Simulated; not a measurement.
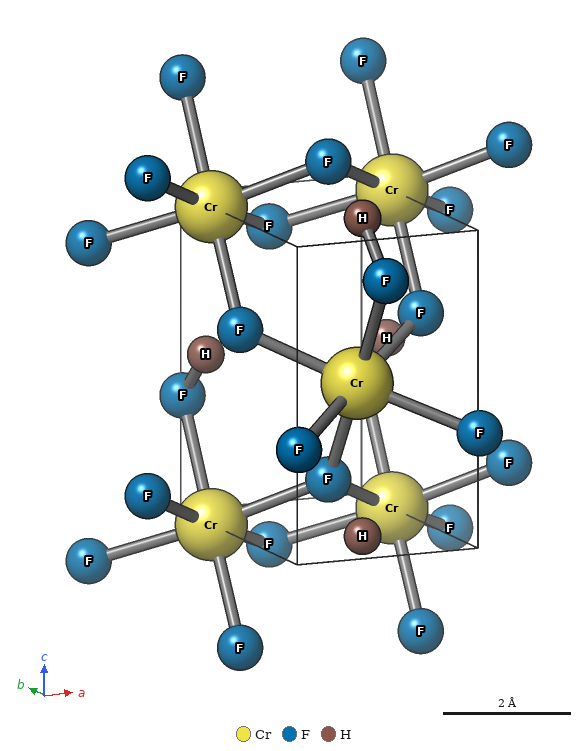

An orthographic ball-and-stick view of the structure, slightly off an axis. Lines trace the edges of the conventional unit cell. Some atoms of the next cells are drawn as well. Cell: a = 3.13 Å, b = 4.55 Å, c = 5.15 Å, α = 90.00°, β = 90.00°, γ = 90.00°.

The structure is a generated cell, made by putting these elements into a known structure type (the compound may or may not exist in this form); no relaxation was done. It went into a calculation with the program.

> What can be read from this drawing?

The structure is one of CrHF2. Space group: Pmn2_1 (No. 31). Lattice: primitive orthorhombic. Counting shared atoms by their share gives 2 Cr, 2 H, 4 F, or 8 atoms. Cr is coordinated by six F in a distorted octahedral arrangement at about 2.0 to 2.2 Å. Every H atom has one F at about 1.2 Å as neighbours. F takes two kinds of site: 2a with three Cr at about 2.0 to 2.1 Å; 2a with three Cr and one H in a distorted tetrahedral arrangement (about 2.1 to 2.2 Å to Cr, 1.2 Å to H). The bonds build a three-dimensional framework.

Level of theory: DFT, PAW plane waves, r2SCAN. Settings were E_cut = 500 eV, k-points about 0.35 Å⁻¹ apart, Fermi-Dirac smearing of 0.1 eV, collinear spins.

> Which atoms carry magnetic moments in this run, and how do they order?

The state reached is ferromagnetic. Sizes: Cr 3.5 μB; net moment 9.4 μB in the run's cell of 8 atoms.

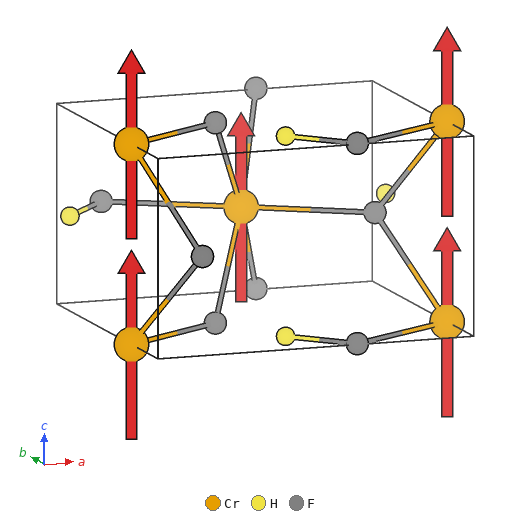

Site moments above 0.25 μB as arrows, small induced ones on non-metal atoms left out (red along the largest or up, blue against, purple across). The run's cell of 8 atoms is drawn, so axes and origin can differ from the first picture.

> What is the electronic character?

A metal: bands cross the Fermi level.

> What net charge does each kind of atom have (Bader)?

Cr +1.22 e; H +0.50 e; F -0.86 e.

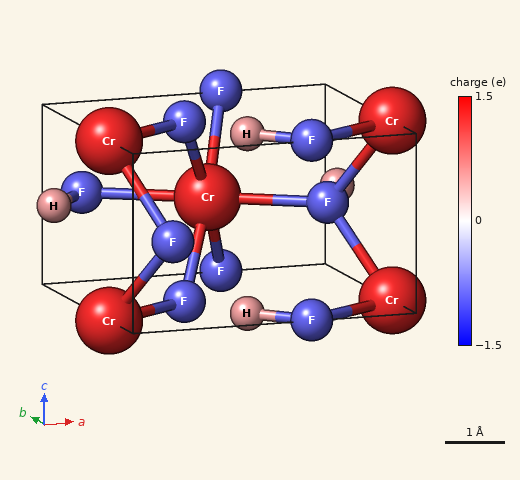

The atoms coloured by those charges. The run's cell of 8 atoms is drawn, so axes and origin can differ from the first picture.

> Is the structure in equilibrium?

No. The largest force is 1.71 eV/Å, on F. The pressure is 24.0 GPa, so the cell would expand.

The run behind this (8 atoms in its input) took 2.4 min of wall time on one thread (processor not recorded). The program was a development build.
